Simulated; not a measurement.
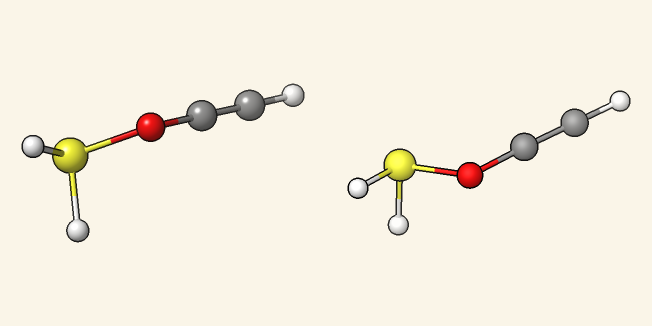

Both panels show the same species. Colours: carbon grey, oxygen red, sulfur yellow, hydrogen white.

State: charge +1, singlet. The computed structure is the end point of a PBE0-D4/def2-TZVP optimisation. No frequency run is at hand to confirm it as a minimum.

Identify the structure.

Formula C₂H₃OS⁺. The point group is C1. Coordination: 2 C linear; 1 O bent; 1 S trigonal pyramidal.

The PBE0-D4/def2-TZVP run behind this (7 atoms in its input) took 72 s (wall time) on 2 threads of Intel Xeon Platinum 8488C. The host was shared, and the program was a development build.
